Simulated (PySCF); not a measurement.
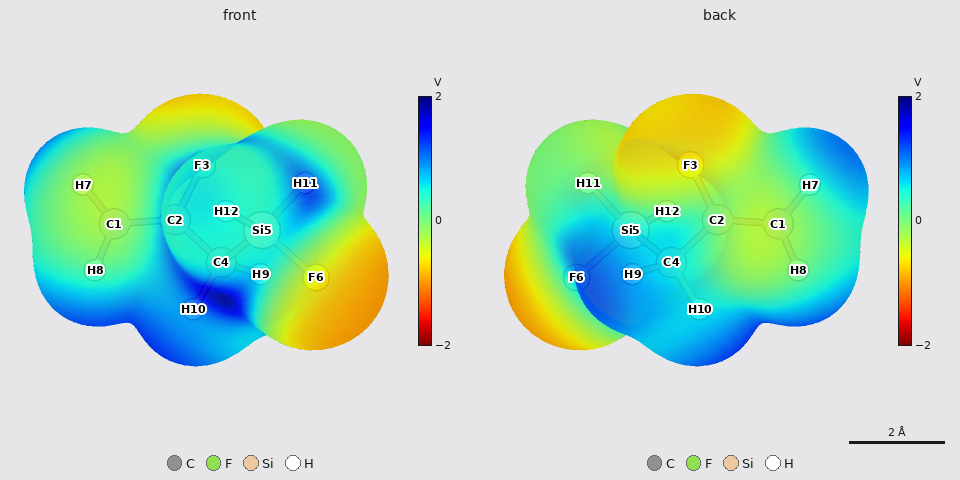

*C3H6F2Si (SMILES C=C(F)C[SiH2]F). The electrostatic potential painted on the density surface at 0.002 e/bohr³, seen from the front and from behind; the colour scale runs from red (negative) to blue (positive).*

Geometry: GFN2-xTB, normal-mode sample at 600 K.

These are results of PySCF 2.14.0, PBE0/def2-SVPD, SCF density, gas phase, not measurements.

| atom | x (Å) | y (Å) | z (Å) |
| --- | --- | --- | --- |
| C | -1.7891 | -0.9993 | -0.5557 |
| C | -1.0415 | 0.0185 | -0.2514 |
| F | -1.5274 | 0.9082 | 0.6335 |
| C | 0.2701 | 0.3672 | -0.6358 |
| Si | 1.4771 | 0.3010 | 0.8950 |
| F | 2.9212 | 0.7814 | 0.4407 |
| H | -2.8585 | -1.1424 | -0.1638 |
| H | -1.4577 | -1.5999 | -1.3883 |
| H | 0.4531 | 1.3406 | -1.0488 |
| H | 0.5165 | -0.3903 | -1.4889 |
| H | 1.1060 | 1.5666 | 1.5659 |
| H | 1.6814 | -0.9552 | 1.7824 |

Question: Describe the electrostatic potential map.

Answer: The most negative region (about −1.0 V) lies over F6, the most positive (about +1.8 V) over Si5.

Question: How polar is the molecule by this calculation?

Answer: Its dipole moment is 1.83 D.

The TDDFT PBE0/def2-SVPD run behind this (12 atoms in its input) took 38 s of wall time on one thread of Arm Neoverse N1, with a peak memory of 0.74 GiB. The host was shared with other jobs, which can slow a run.
